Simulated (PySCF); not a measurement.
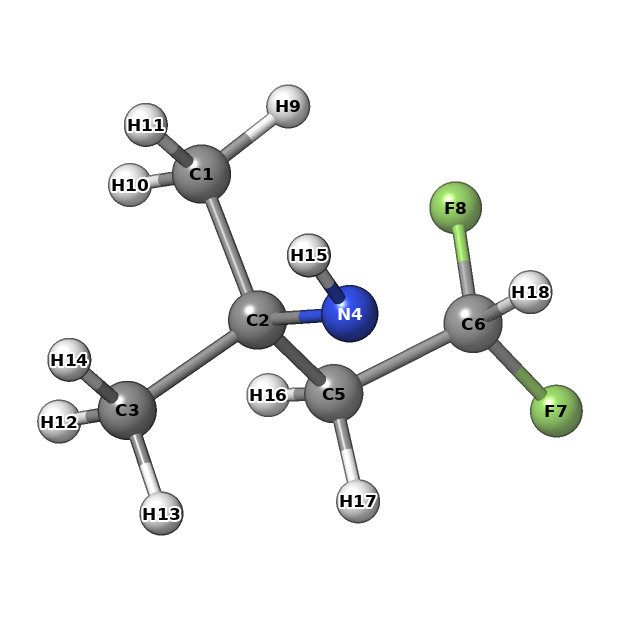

Charge 0, doublet. Computed geometry: GFN2-xTB optimisation. No frequency run is at hand to confirm it as a minimum. Level of theory: UKS B3LYP, pcH-1 on C F H N, non-relativistic (PySCF 2.14.0). Fermi-contact and spin-dipolar terms alone, no spin-orbit part.

### Which nucleus has the largest dipolar (anisotropic) hyperfine coupling?

14N at N4: principal values −43.2, −42.3, 85.5 MHz.

List the isotropic and dipolar parts for the nuclei with the largest dipolar parts, one of each equivalent set.

```tsv
atom	isotope	a_iso (MHz)	dipolar part (MHz)
N4	14N	30.9	−43.2, −42.3, 85.5
H15	1H	−57.7	−51.3, −9.2, 60.5
C3	13C	80.9	−8.0, −7.9, 16.0
C1	13C	45.7	−5.5, −5.3, 10.7
H18	1H	2.8	−5.7, −4.4, 10.1
H13	1H	−5.6	−7.1, −2.5, 9.6
H14	1H	−5.2	−6.0, −2.9, 8.8
H9	1H	−4.8	−5.4, −2.4, 7.8
```

The PySCF run behind this (18 atoms in its input) needed 74 s on one thread of Arm Neoverse V2, with a peak memory of 0.97 GiB. The host was shared with other jobs.
